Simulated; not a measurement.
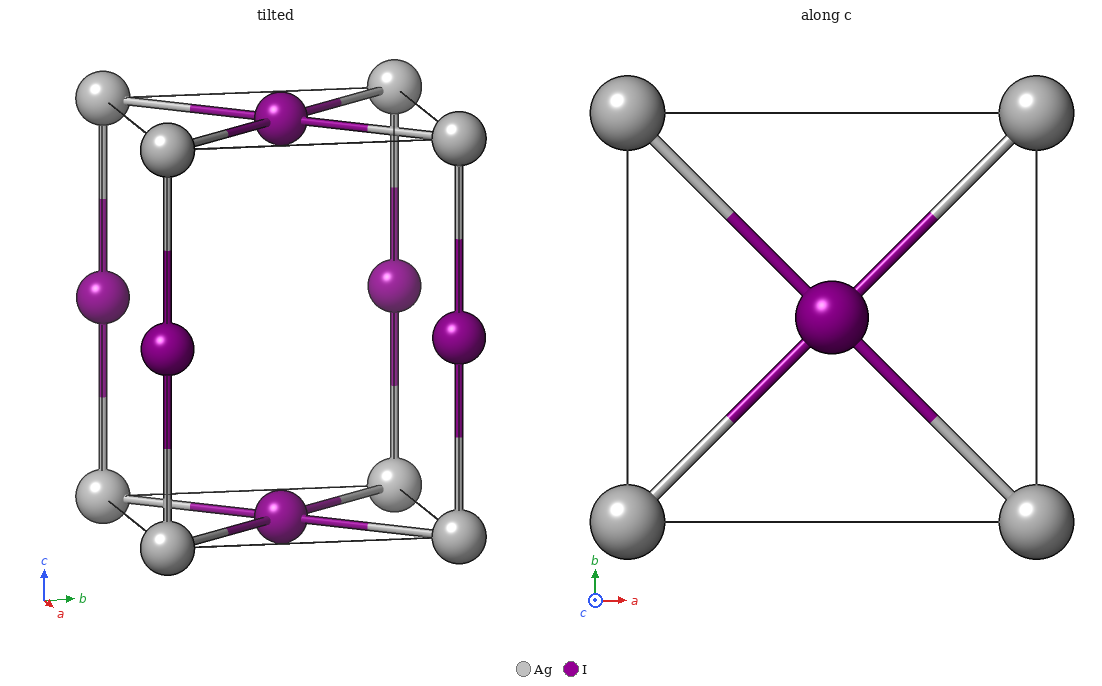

The crystal in a ball-and-stick representation, seen slightly off an axis and along the c axis. The wireframe shows the conventional unit cell. Cell: a = 4.22 Å, b = 4.22 Å, c = 5.72 Å, α = 90.00°, β = 90.00°, γ = 90.00°.

Provenance: a structure type filled with these elements by a generator (whether the compound takes this form wasn't checked). Earlier steps of the study may have refined or changed the cell and positions. It was run through an electronic-structure code as a DFT input.

Summary of the structure:

Answer. The structure is one of AgI2. The lattice is primitive tetragonal and the space group P4/mmm (No. 123). Cell content 1 Ag, 2 I; Z = 1. Each Ag has six I in an octahedral arrangement at about 2.9 to 3.0 Å. I takes two kinds of site: 1b with two Ag in a linear arrangement at about 2.9 Å; 1c with four Ag in a square planar arrangement at about 3.0 Å. The bonds build a three-dimensional framework.

Electronic-structure method: DFT PBE, scalar-relativistic, plane waves, PAW. Parameters: a 420 eV plane-wave basis, a 12×12×8 grid in reciprocal space, Gaussian smearing of 0.1 eV, no spin polarisation.

Does it come out as a metal, or with a gap?

Answer. A metal: bands cross the Fermi level.

List the Bader charges.

Answer. Ag +0.35 e; I -0.17 e.

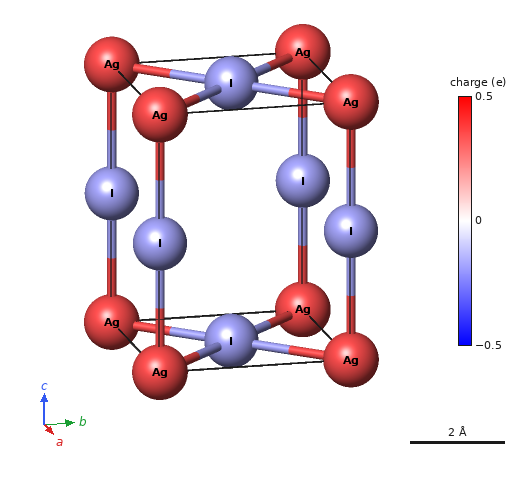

The atoms coloured by those charges. The run's cell of 3 atoms is drawn.

Has the structure come to rest?

Answer. Yes. All forces vanish to within 0.01 eV/Å. The pressure is 0.0 GPa, close to zero.

The PBE single point behind this (3 atoms in its input) needed 67 s on one thread of Intel Xeon Platinum 8488C (Sapphire Rapids), with a peak memory of 0.8 GiB. The command was `dft run input.yaml --threads 1 --pin off --max-ram 2048MiB --backend cpu --events-out ev --progress --plain --runs-dir out`. The host was shared, so the time is rough. The program was a development build.
